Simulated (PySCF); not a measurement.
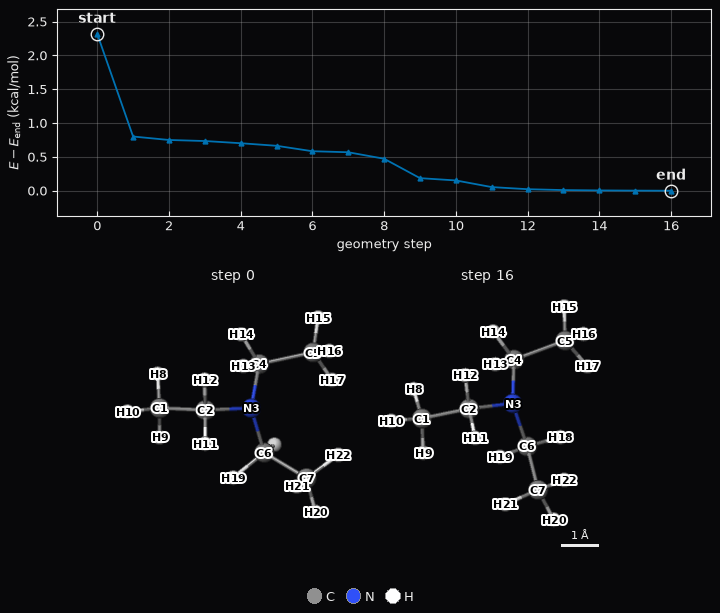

First and last geometry of a relaxation of C$_{6}$H$_{15}$N, with the history of the run. A ball-and-stick model, seen at a tilt.

The start comes from GFN2-xTB.

The calculation used PBE0-D3(BJ)/def2-SVP geometry optimisation, gas phase (PySCF 2.14.0, density-fitted response routines). 

Question: Read the history and describe the run.

Answer: It converged. The energy falls by 2.32 kcal/mol in 16 geometry steps. The largest move after the best rigid fit is that of H21, 1.41 Å. By element the largest moves are H 1.41 Å, C 0.71 Å, N 0.25 Å. Near-neighbour distances that change, for instance: C6–H19 1.096 → 1.115 Å, C1–H10 1.087 → 1.101 Å, C4–H13 1.105 → 1.114 Å, C1–C2 1.535 → 1.528 Å. Bond angles that change, for instance: N3–C6–C7 110.9° → 113.8°, N3–C6–H18 110.2° → 107.4°, C6–C7–H21 110.1° → 112.5°. Among other motions, groups turn about N3–C6 by about 50°.

Run time: the PBE0-D3(BJ)/def2-SVP geometry optimisation behind this (22 atoms in its input) took 3.1 min of wall time on one thread of Arm Neoverse V2, with a peak memory of 0.75 GiB. The host was shared with other jobs.
